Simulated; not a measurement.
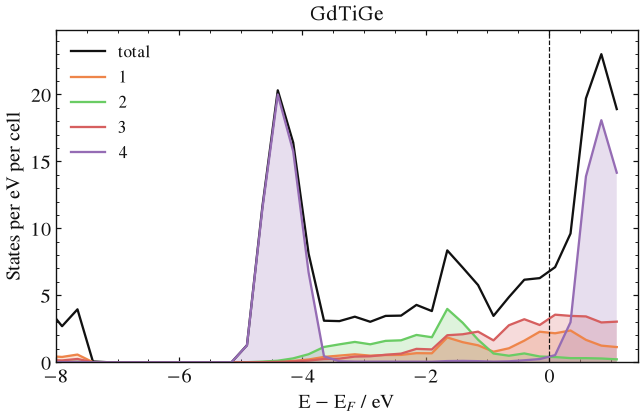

Density of states. Energies are counted from the Fermi level. The partial curves are projected on Löwdin-orthogonalised atomic shells.

The material is GdTiGe, space group P1 (No. 1), 6 atoms in the cell, a distorted cell.

Computed with an electronic-structure code: DFT with PBE, PAW plane waves, spin-orbit coupling, 5×5×3 k mesh, 420 eV cutoff.

### Assign each number in the legend. The candidates: Gd 4f, Gd 5d, Ge 4p, Ti 3d.

1 is Gd 5d; 2 is Ge 4p; 3 is Ti 3d; 4 is Gd 4f.

### Metal or insulator, and how many states lie at the Fermi level?

It is a metal. The density of states at the Fermi level is about 6.7 per eV and cell (mean within 0.25 eV), or 1.1 per atom.

This magnetic state lies 27 meV an atom above the lowest one found. The run is magnetic, with a net spin moment of 2.8 μB a cell, so time reversal doesn't pair the spinor levels. The atoms aren't at rest in this cell (largest force 2.2 eV/Å), so the relaxed material can differ.

Time and hardware: the run behind this (6 atoms in its input) needed 10 min of wall time on 2 threads (processor not recorded). The program was a development build.
